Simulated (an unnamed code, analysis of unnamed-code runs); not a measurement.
## A hop of Mg in MgH2 (P4_2/mnm), charge 0

Aim: the barrier of one jump in MgH2 (P4_2/mnm) at charge 0: Mg_i by the interstitialcy path. The model is a cell of 72 host atoms with 1 Mg put in; Mg is the atom that moves.

Program: the unnamed code. Level of theory: plane-wave PAW DFT, r2SCAN; nudged elastic band between two relaxed defect structures. Results are calculated unless marked as measured.

## 1. Set-up

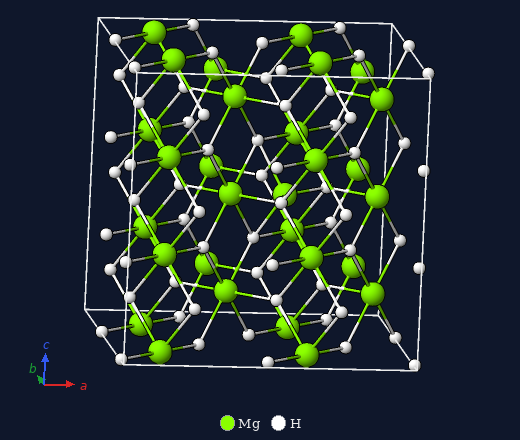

The starting structure, seen slightly off an axis (magnesium green, hydrogen white). Bonds to atoms that aren't drawn are left out. Some periodic images of atoms are drawn too.

The cell holds 73 atoms: 25 Mg and 48 H. Its edges and angles: a = 8.970 Å, b = 8.970 Å, c = 8.990 Å, α = 90.0°, β = 90.0°, γ = 90.0°. It derives from MgH2 (space group P4_2/mnm). Nearest the centre at fractional (0.345, 0.269, 0.830): Mg73 at 0.87 Å, Mg13 at 0.87 Å, H16 at 1.62 Å, H15 at 1.63 Å, H3 at 1.68 Å, H17 at 2.50 Å, H18 at 2.52 Å, H5 at 2.54 Å.

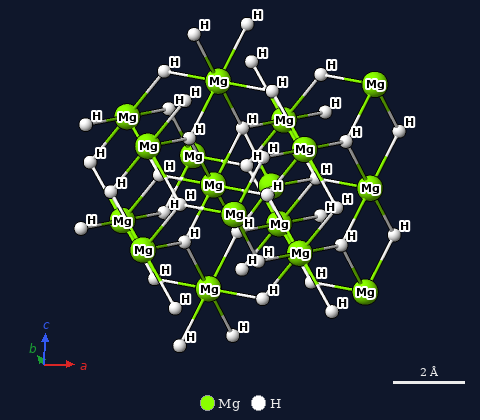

The atoms within 5 Å of the centre.

The cell's shortest repeat is 9.0 Å.

## 2. Relaxation of the start point, charge 0

The ends come first: from an unrelaxed start the top is counted from too high an energy, and the barrier comes out too low. Small random displacements break the symmetry of the ideal sites, so that the defect can distort if it gains by it.

Input file q0.start/input.yaml:

```yaml
crystal:
  lattice:
    - [8.97000988, 0.0, 0.0]
    - [0.0, 8.97000988, 0.0]
    - [0.0, 0.0, 8.98962369]
  atoms:
    - { symbol: Mg, position: [0.25, 0.25, 0.16666667] }
    - { symbol: Mg, position: [0.0, 0.0, 0.0] }
    - { symbol: H, position: [0.34769609, 0.34769609, 0.0] }
    - { symbol: H, position: [0.40230391, 0.09769609, 0.16666667] }
    - { symbol: H, position: [0.15230391, 0.15230391, 0.0] }
    - { symbol: H, position: [0.09769609, 0.40230391, 0.16666667] }
    - { symbol: Mg, position: [0.25, 0.25, 0.5] }
    - { symbol: Mg, position: [0.0, 0.0, 0.33333333] }
    - { symbol: H, position: [0.34769609, 0.34769609, 0.33333333] }
    - { symbol: H, position: [0.40230391, 0.09769609, 0.5] }
    - { symbol: H, position: [0.15230391, 0.15230391, 0.33333333] }
    - { symbol: H, position: [0.09769609, 0.40230391, 0.5] }
    - { symbol: Mg, position: [0.25, 0.25, 0.83333333] }
    - { symbol: Mg, position: [0.0, 0.0, 0.66666667] }
    - { symbol: H, position: [0.34769609, 0.34769609, 0.66666667] }
    - { symbol: H, position: [0.40230391, 0.09769609, 0.83333333] }
    - { symbol: H, position: [0.15230391, 0.15230391, 0.66666667] }
    - { symbol: H, position: [0.09769609, 0.40230391, 0.83333333] }
    - { symbol: Mg, position: [0.25, 0.75, 0.16666667] }
    - { symbol: Mg, position: [0.0, 0.5, 0.0] }
    - { symbol: H, position: [0.34769609, 0.84769609, 0.0] }
    - { symbol: H, position: [0.40230391, 0.59769609, 0.16666667] }
    - { symbol: H, position: [0.15230391, 0.65230391, 0.0] }
    - { symbol: H, position: [0.09769609, 0.90230391, 0.16666667] }
    - { symbol: Mg, position: [0.25, 0.75, 0.5] }
    - { symbol: Mg, position: [0.0, 0.5, 0.33333333] }
    - { symbol: H, position: [0.34769609, 0.84769609, 0.33333333] }
    - { symbol: H, position: [0.40230391, 0.59769609, 0.5] }
    - { symbol: H, position: [0.15230391, 0.65230391, 0.33333333] }
    - { symbol: H, position: [0.09769609, 0.90230391, 0.5] }
    - { symbol: Mg, position: [0.25, 0.75, 0.83333333] }
    - { symbol: Mg, position: [0.0, 0.5, 0.66666667] }
    - { symbol: H, position: [0.34769609, 0.84769609, 0.66666667] }
    - { symbol: H, position: [0.40230391, 0.59769609, 0.83333333] }
    - { symbol: H, position: [0.15230391, 0.65230391, 0.66666667] }
    - { symbol: H, position: [0.09769609, 0.90230391, 0.83333333] }
    - { symbol: Mg, position: [0.75, 0.25, 0.16666667] }
    - { symbol: Mg, position: [0.5, 0.0, 0.0] }
    - { symbol: H, position: [0.84769609, 0.34769609, 0.0] }
    - { symbol: H, position: [0.90230391, 0.09769609, 0.16666667] }
    - { symbol: H, position: [0.65230391, 0.15230391, 0.0] }
    - { symbol: H, position: [0.59769609, 0.40230391, 0.16666667] }
    - { symbol: Mg, position: [0.75, 0.25, 0.5] }
    - { symbol: Mg, position: [0.5, 0.0, 0.33333333] }
    - { symbol: H, position: [0.84769609, 0.34769609, 0.33333333] }
    - { symbol: H, position: [0.90230391, 0.09769609, 0.5] }
    - { symbol: H, position: [0.65230391, 0.15230391, 0.33333333] }
    - { symbol: H, position: [0.59769609, 0.40230391, 0.5] }
    - { symbol: Mg, position: [0.75, 0.25, 0.83333333] }
    - { symbol: Mg, position: [0.5, 0.0, 0.66666667] }
    - { symbol: H, position: [0.84769609, 0.34769609, 0.66666667] }
    - { symbol: H, position: [0.90230391, 0.09769609, 0.83333333] }
    - { symbol: H, position: [0.65230391, 0.15230391, 0.66666667] }
    - { symbol: H, position: [0.59769609, 0.40230391, 0.83333333] }
    - { symbol: Mg, position: [0.75, 0.75, 0.16666667] }
    - { symbol: Mg, position: [0.5, 0.5, 0.0] }
    - { symbol: H, position: [0.84769609, 0.84769609, 0.0] }
    - { symbol: H, position: [0.90230391, 0.59769609, 0.16666667] }
    - { symbol: H, position: [0.65230391, 0.65230391, 0.0] }
    - { symbol: H, position: [0.59769609, 0.90230391, 0.16666667] }
    - { symbol: Mg, position: [0.75, 0.75, 0.5] }
    - { symbol: Mg, position: [0.5, 0.5, 0.33333333] }
    - { symbol: H, position: [0.84769609, 0.84769609, 0.33333333] }
    - { symbol: H, position: [0.90230391, 0.59769609, 0.5] }
    - { symbol: H, position: [0.65230391, 0.65230391, 0.33333333] }
    - { symbol: H, position: [0.59769609, 0.90230391, 0.5] }
    - { symbol: Mg, position: [0.75, 0.75, 0.83333333] }
    - { symbol: Mg, position: [0.5, 0.5, 0.66666667] }
    - { symbol: H, position: [0.84769609, 0.84769609, 0.66666667] }
    - { symbol: H, position: [0.90230391, 0.59769609, 0.83333333] }
    - { symbol: H, position: [0.65230391, 0.65230391, 0.66666667] }
    - { symbol: H, position: [0.59769609, 0.90230391, 0.83333333] }
    - { symbol: Mg, position: [0.440462, 0.288248, 0.826402] }
basis:
  ecutwfc: 500
  xc_grid: 2
hamiltonian:
  xc: r2scan
kpoints:
  mp_grid: { grid: [1, 1, 1] }
scf:
  occupations: { method: fixed }
  max_iter: 60
output:
  forces: true
relax:
  f_tol: 0.02
  max_steps: 70
  random_displacement: { amplitude: 0.03, seed: 9556 }
```

The run is started by

```
> dft run input.yaml --threads 4 --pin off --max-ram 7536MiB --backend cpu --events-out ev --progress --plain --runs-dir out
```

Numbers of over 12 decimals in the logs are rounded to 6 here.

Output:

```text
[... repeated set-up lines and file paths are left out, and long positions are rounded to six places ...]
The last accepted step is kept in <dir> (removed where the run ends without a failure and the disk answers)
Engine: dft, aarch64-unknown-linux-gnu
Pseudopotentials: kind: paw
Pseudopotential: Mg, paw, valence charge 10, recommended cutoff 500 eV (meta_gga), Mg.paw
Pseudopotential: H, paw, valence charge 1, recommended cutoff 500 eV (meta_gga), H.paw
Functional definition: r2SCAN
  parameter k0 = 0.174
  parameter k1 = 0.065
  parameter a1 = 4.9479
  exchange = r2scan_x(k0 = k0, k1 = k1, a1 = a1)
  correlation = r2scan_c
Crystal: 73 atoms, lattice volume = 723.315 Å³
Basis set: ecut = 500 eV, 18333 PW (Γ), exchange–correlation on 144×144×144 points (8 copies of the dense FFT grid, shifted against one another)
Bands: 222, of which v1, the nominal top of the filled ones, is band 149 counted from 1 (148 counted from 0)
Symmetry: 1 space group operations
k-points: 1
Non-local potential: Mg, projectors of the file, l = 0: 3, l = 1: 2, l = 2: 1
Non-local potential: H, projectors of the file, l = 0: 2, l = 1: 1
PAW form: soft (Blöchl's): semilocal exchange-correlation on the pseudo side does not see the compensation charge
PAW frozen core: Mg, regenerated for the run's functional (the file was generated under x = pbe(κ = 0.804, μ = 0.219515), c = pbe(β = 0.066725))
PAW one-centre angular grid: Mg, 302 points (default); XC on 224 Gauss nodes
PAW one-centre angular grid: H, 302 points (default); XC on 160 Gauss nodes
Initial density: superposition of atomic densities (neutral atoms: chi_scale 0, normalization atom), corrected by the library's trained network
Initial wavefunctions: pseudopotential atomic-orbital guess
Functional: x = r2scan, c = r2scan; τ floored in thin density (d = 2e-4 eV/Å³)
SCF iter   1: F=—  HF=-48932.636489 eV  |F-HF|=—  |Δ(HF+E_count)|=         —  Δρ=8.84e-3  dr2=9.45e-1  dr2_τ=1.30e-1  ethr=1.77e-3  ⟨swp⟩=5.0  Hψ=633  notcnv=0  defer=70
preconditioner: auto → Resta (q_TF=auto, 2.353 Å⁻¹)  ε∞=2.4  [insulator: Δε(μ)=0.281 eV  Ē_g=11.426 eV  n_scr=170 (ndim 8)  ℏωp=13.7 eV  f_vac=0.000  ε∞_Penn≈2.4]
SCF iter   2: F=—  HF=-48932.993341 eV  |F-HF|=—  |Δ(HF+E_count)|=   3.57e-1  Δρ=4.71e-3  dr2=1.86e-1  dr2_τ=2.06e-3  ethr=3.17e-4  ⟨swp⟩=3.0  Hψ=358  notcnv=0  defer=71
SCF iter   3: F=—  HF=-48933.025244 eV  |F-HF|=—  |Δ(HF+E_count)|=   3.19e-2  Δρ=1.61e-3  dr2=2.75e-2  dr2_τ=3.23e-4  ethr=6.26e-5  ⟨swp⟩=3.0  Hψ=207  notcnv=0  defer=71
SCF iter   4: F=—  HF=-48933.032825 eV  |F-HF|=—  |Δ(HF+E_count)|=   7.58e-3  Δρ=5.59e-4  dr2=6.63e-3  dr2_τ=4.80e-5  ethr=9.22e-6  ⟨swp⟩=3.0  Hψ=207  notcnv=0  defer=40
automatic band count: iteration 4 solves 191 bands in place of 222: the levels show a gap, and the empty bands left out lie too high to hold charge; the band table lists the bands solved (type scf.n_extra_bands for more)
SCF iter   5: F=—  HF=-48933.033091 eV  |F-HF|=—  |Δ(HF+E_count)|=   2.66e-4  Δρ=2.48e-4  dr2=1.22e-3  dr2_τ=1.01e-5  ethr=2.22e-6  ⟨swp⟩=2.0  Hψ=314  notcnv=0  defer=40
SCF iter   6: F=—  HF=-48933.033148 eV  |F-HF|=—  |Δ(HF+E_count)|=   5.68e-5  Δρ=1.11e-4  dr2=2.28e-4  dr2_τ=1.76e-6  ethr=4.08e-7  ⟨swp⟩=2.0  Hψ=205  notcnv=0  defer=40
SCF iter   7: F=—  HF=-48933.033171 eV  |F-HF|=—  |Δ(HF+E_count)|=   2.32e-5  Δρ=3.49e-5  dr2=1.60e-5  dr2_τ=8.23e-8  ethr=7.66e-8  ⟨swp⟩=2.0  Hψ=203  notcnv=0  defer=40
SCF iter   8: F=-48933.033178 eV  HF=-48933.033178 eV  |F-HF|=1.22e-7  |Δ(HF+E_count)|=   7.39e-6  Δρ=1.02e-5  dr2=1.53e-6  dr2_τ=5.37e-9  ethr=3.36e-9  ⟨swp⟩=5.0  Hψ=615  notcnv=0
SCF 1 converged in 8 iterations: F = -48933.033178 eV  dr2 = 1.53e-6
  greatest PAW one-centre occupation: 1.000 electrons in one spin orbital (limit 2), on the Mg atom at site 72 (counted from 0), in its partial waves of l = 1
relax step   1: F+E_penalty+E_count = -48933.03317800 eV  Δ(F+E_penalty+E_count) = +0.000e0 eV  max|allowed force component| = 1.103e1 eV/Å  Δτ_max = 0.0000 Å  (8 SCF iters, dr2 threshold 1.00e-5 eV, accepted)
[... the SCF cycles and remarks between the steps are left out from here to the last step ...]
relax step   2: F+E_penalty+E_count = -48935.91002588 eV  Δ(F+E_penalty+E_count) = -2.877e0 eV  max|allowed force component| = 6.670e0 eV/Å  Δτ_max = 0.1963 Å  (6 SCF iters, dr2 threshold 1.00e-4 eV, accepted)
relax step   3: F+E_penalty+E_count = -48937.71291242 eV  Δ(F+E_penalty+E_count) = -1.803e0 eV  max|allowed force component| = 2.396e0 eV/Å  Δτ_max = 0.1946 Å  (6 SCF iters, dr2 threshold 1.00e-4 eV, accepted)
relax step   4: F+E_penalty+E_count = -48938.60903644 eV  Δ(F+E_penalty+E_count) = -8.961e-1 eV  max|allowed force component| = 5.345e-1 eV/Å  Δτ_max = 0.1946 Å  (6 SCF iters, dr2 threshold 1.00e-4 eV, accepted)
relax step   5: F+E_penalty+E_count = -48938.98769013 eV  Δ(F+E_penalty+E_count) = -3.787e-1 eV  max|allowed force component| = 4.708e-1 eV/Å  Δτ_max = 0.1962 Å  (5 SCF iters, dr2 threshold 1.79e-5 eV, accepted)
relax step   6: F+E_penalty+E_count = -48939.24341878 eV  Δ(F+E_penalty+E_count) = -2.557e-1 eV  max|allowed force component| = 2.914e-1 eV/Å  Δτ_max = 0.1956 Å  (5 SCF iters, dr2 threshold 1.39e-5 eV, accepted)
relax step   7: F+E_penalty+E_count = -48939.43828921 eV  Δ(F+E_penalty+E_count) = -1.949e-1 eV  max|allowed force component| = 2.587e-1 eV/Å  Δτ_max = 0.1932 Å  (5 SCF iters, dr2 threshold 3.25e-5 eV, accepted)
relax step   8: F+E_penalty+E_count = -48939.55608490 eV  Δ(F+E_penalty+E_count) = -1.178e-1 eV  max|allowed force component| = 2.107e-1 eV/Å  Δτ_max = 0.1952 Å  (6 SCF iters, dr2 threshold 2.56e-5 eV, accepted)
relax step   9: F+E_penalty+E_count = -48939.59846152 eV  Δ(F+E_penalty+E_count) = -4.238e-2 eV  max|allowed force component| = 1.482e-1 eV/Å  Δτ_max = 0.0810 Å  (5 SCF iters, dr2 threshold 2.95e-5 eV, accepted)
relax step  10: F+E_penalty+E_count = -48939.62202127 eV  Δ(F+E_penalty+E_count) = -2.356e-2 eV  max|allowed force component| = 1.047e-1 eV/Å  Δτ_max = 0.0847 Å  (5 SCF iters, dr2 threshold 1.09e-5 eV, accepted)
relax step  11: F+E_penalty+E_count = -48939.63541534 eV  Δ(F+E_penalty+E_count) = -1.339e-2 eV  max|allowed force component| = 2.055e-1 eV/Å  Δτ_max = 0.2000 Å  (6 SCF iters, dr2 threshold 5.42e-6 eV, accepted)
relax step  12: F+E_penalty+E_count = -48939.65700478 eV  Δ(F+E_penalty+E_count) = -2.159e-2 eV  max|allowed force component| = 1.322e-1 eV/Å  Δτ_max = 0.0430 Å  (4 SCF iters, dr2 threshold 2.11e-5 eV, accepted)
relax step  13: F+E_penalty+E_count = -48939.68704654 eV  Δ(F+E_penalty+E_count) = -3.004e-2 eV  max|allowed force component| = 2.254e-1 eV/Å  Δτ_max = 0.2000 Å  (6 SCF iters, dr2 threshold 7.24e-6 eV, accepted)
relax step  14: F+E_penalty+E_count = -48939.71759187 eV  Δ(F+E_penalty+E_count) = -3.055e-2 eV  max|allowed force component| = 2.355e-1 eV/Å  Δτ_max = 0.1956 Å  (6 SCF iters, dr2 threshold 2.10e-5 eV, accepted)
relax step  15: F+E_penalty+E_count = -48939.75794107 eV  Δ(F+E_penalty+E_count) = -4.035e-2 eV  max|allowed force component| = 2.373e-1 eV/Å  Δτ_max = 0.1221 Å  (5 SCF iters, dr2 threshold 5.55e-5 eV, accepted)
relax step  16: F+E_penalty+E_count = -48939.80536426 eV  Δ(F+E_penalty+E_count) = -4.742e-2 eV  max|allowed force component| = 1.349e-1 eV/Å  Δτ_max = 0.1946 Å  (6 SCF iters, dr2 threshold 5.63e-5 eV, accepted)
relax step  17: F+E_penalty+E_count = -48939.81527821 eV  Δ(F+E_penalty+E_count) = -9.914e-3 eV  max|allowed force component| = 1.065e-1 eV/Å  Δτ_max = 0.1028 Å  (6 SCF iters, dr2 threshold 5.88e-6 eV, accepted)
relax step  18: F+E_penalty+E_count = -48939.82590222 eV  Δ(F+E_penalty+E_count) = -1.062e-2 eV  max|allowed force component| = 1.643e-1 eV/Å  Δτ_max = 0.2000 Å  (5 SCF iters, dr2 threshold 3.67e-6 eV, accepted)
relax step  19: F+E_penalty+E_count = -48939.84887949 eV  Δ(F+E_penalty+E_count) = -2.298e-2 eV  max|allowed force component| = 1.524e-1 eV/Å  Δτ_max = 0.2000 Å  (5 SCF iters, dr2 threshold 1.68e-5 eV, accepted)
relax step  20: F+E_penalty+E_count = -48939.87655377 eV  Δ(F+E_penalty+E_count) = -2.767e-2 eV  max|allowed force component| = 1.319e-1 eV/Å  Δτ_max = 0.1957 Å  (5 SCF iters, dr2 threshold 2.00e-5 eV, accepted)
relax step  21: F+E_penalty+E_count = -48939.89143828 eV  Δ(F+E_penalty+E_count) = -1.488e-2 eV  max|allowed force component| = 2.591e-1 eV/Å  Δτ_max = 0.1955 Å  (5 SCF iters, dr2 threshold 1.30e-5 eV, accepted)
relax step  22: F+E_penalty+E_count = -48939.89262748 eV  Δ(F+E_penalty+E_count) = -1.189e-3 eV  max|allowed force component| = 1.965e-1 eV/Å  Δτ_max = 0.1678 Å  (6 SCF iters, dr2 threshold 5.02e-5 eV, accepted)
relax step  23: F+E_penalty+E_count = -48939.90749636 eV  Δ(F+E_penalty+E_count) = -1.487e-2 eV  max|allowed force component| = 1.082e-1 eV/Å  Δτ_max = 0.1118 Å  (5 SCF iters, dr2 threshold 2.22e-5 eV, accepted)
relax step  24: F+E_penalty+E_count = -48939.91701470 eV  Δ(F+E_penalty+E_count) = -9.518e-3 eV  max|allowed force component| = 6.217e-2 eV/Å  Δτ_max = 0.0527 Å  (5 SCF iters, dr2 threshold 3.55e-6 eV, accepted)
relax step  25: F+E_penalty+E_count = -48939.91877425 eV  Δ(F+E_penalty+E_count) = -1.760e-3 eV  max|allowed force component| = 1.134e-2 eV/Å  Δτ_max = 0.0140 Å  (4 SCF iters, dr2 threshold 1.17e-6 eV, accepted)
iter 1 solved again at ethr=3.02e-10 eV; its pass at ethr=3.10e-3 eV (dr2=8.99e-7 eV) is discarded
SCF iter   1: F=—  HF=-48939.918774 eV  |F-HF|=—  |Δ(HF+E_count)|=         —  Δρ=1.06e-5  dr2=8.99e-7  dr2_τ=1.95e-8  ethr=3.02e-10  ⟨swp⟩=1.0  Hψ=406  notcnv=0  defer=34
automatic band count: iteration 1 solves 191 bands in place of 222: the levels show a gap, and the empty bands left out lie too high to hold charge; the band table lists the bands solved (type scf.n_extra_bands for more)
SCF iter   2: F=—  HF=-48939.918774 eV  |F-HF|=—  |Δ(HF+E_count)|=   4.43e-7  Δρ=6.86e-6  dr2=3.95e-7  dr2_τ=5.95e-9  ethr=3.02e-10  ⟨swp⟩=2.0  Hψ=159  notcnv=0  defer=34
SCF iter   3: F=-48939.918774 eV  HF=-48939.918774 eV  |F-HF|=1.15e-9  |Δ(HF+E_count)|=   3.38e-7  Δρ=5.22e-7  dr2=2.26e-9  dr2_τ=1.18e-10  ethr=3.36e-11  ⟨swp⟩=2.0  Hψ=550  notcnv=0
SCF 26 converged in 3 iterations: F = -48939.918774 eV  dr2 = 2.26e-9
relax step  26: F+E_penalty+E_count = -48939.91877440 eV  Δ(F+E_penalty+E_count) = -1.524e-7 eV  max|allowed force component| = 1.150e-2 eV/Å  Δτ_max = 0.0000 Å  (3 SCF iters, accepted)
SCF converged after 3 iterations
the last check of whether an eigenvalue changes by more than its tolerance under the output density was not made (final_scf_spared)
Free energy (F): -48939.918774 eV
Harris-Foulkes:  -48939.918774 eV  (|F-HF|=1.15e-9)
Internal energy: -48939.918774 eV  (E = F + TS)
E sigma→0 (E₀):  -48939.918774 eV
Fermi energy:    4.610587 eV
--- Per-component energies (eV) ---
  E_band       = -9651.112766
  E_kinetic    = 2590.087155
  E_local      = -42812.544398  (includes V_loc(G=0)·N_el)
  E_nonlocal   = 2458.545165
  E_hartree    = 15377.092134
  E_xc         = -1140.010112
  E_vxc        = -1619.840967  (∫ρ·V_xc dr)
  E_paw        = -7428.864439  (= ΣΔE_a)
  E_vpaw       = -1109.850150  (= ΣTr[D̂ρ^β])
  E_aug_tail   = -0.022204  (compensation charges beyond the density's cutoff)
  E_vtau       = 88.329119  (kinetic-family band-sum trace: ∫τ·v_τ [+ j·A + Jᵃ·Aᵃ] dr)
  E_ewald      = -17983.546871
  E_core_change = -0.655204  (= ΣΔE_core)
  E_smearing   = -0.000000  (= −TS)
  E_closure    = -0.000000  (closes the sum)
  Σ components = -48939.918774   (vs F -48939.918774, Δ=0.00e0)
--- Forces (eV/Å), atoms counted from 1 ---
  atom   1  Mg     0.00215502     0.00500470    -0.00423101
  atom   2  Mg    -0.00029571     0.00318520    -0.00795529
  atom   3  H     -0.00111304    -0.00624788    -0.00020173
  [... 1 atom left out ...]
  atom   5  H     -0.00355086    -0.00418073    -0.00459207
  [... 7 atoms left out ...]
  atom  13  Mg    -0.00843706    -0.00847539     0.00128195
  [... 1 atom left out ...]
  atom  15  H      0.00507705     0.00332312     0.00183733
  atom  16  H      0.00442239    -0.00145168     0.00058003
  atom  17  H     -0.00401055    -0.00790588    -0.00493890
  atom  18  H      0.00479834     0.00344350     0.00272079
  [... 35 atoms left out ...]
  atom  54  H      0.00045650    -0.00222918    -0.00033758
  [... 13 atoms left out ...]
  atom  68  Mg    -0.00070833    -0.00450541     0.00281171
  [... 4 atoms left out ...]
  atom  73  Mg    -0.00911891     0.00223669    -0.00253583
  max |Σ_I F_I| component: 3.66e-3 eV/Å
--- Relaxed structure (26 steps of the walk, 26 accepted, 0 SCFs on fresh bases) ---
  F+E_penalty+E_count = -48939.91877440 eV   max|allowed force component| = 1.150e-2 eV/Å
  atoms:
    - { symbol: Mg, position: [0.242683, 0.243675, 0.143671] }
    - { symbol: Mg, position: [-0.012194, -0.022100, 0.015622] }
    - { symbol: H, position: [0.374529, 0.361719, 0.009705] }
    [... 1 atom left out ...]
    - { symbol: H, position: [0.038403, 0.173638, 0.059875] }
    [... 7 atoms left out ...]
    - { symbol: Mg, position: [0.049856, 0.239905, 0.855411] }
    [... 1 atom left out ...]
    - { symbol: H, position: [0.352626, 0.358976, 0.658505] }
    - { symbol: H, position: [0.228271, 0.173244, 0.928528] }
    - { symbol: H, position: [0.131991, 0.162888, 0.665096] }
    - { symbol: H, position: [0.106660, 0.431679, 0.835687] }
    [... 35 atoms left out ...]
    - { symbol: H, position: [0.591508, 0.398811, 0.825284] }
    [... 13 atoms left out ...]
    - { symbol: Mg, position: [0.504882, 0.512729, 0.657776] }
    [... 4 atoms left out ...]
    - { symbol: Mg, position: [0.384638, 0.246666, 0.832416] }
```

The job ended after 2.5 min (4 threads of Arm Neoverse V1, shared host; peak memory 1 GiB; 9.6 min of CPU time).

(Part 1 of 3 ends here.)

[Logs are printed without paths, hosts, clocks, repeated set-up lines and the standing remarks that a program may print on its own settings, such as how far it seeks lower states.]

[Hosts, paths, dates, database ids (printed as entryN), source tags and the programs' standing remarks are cut or masked in the printed files.]
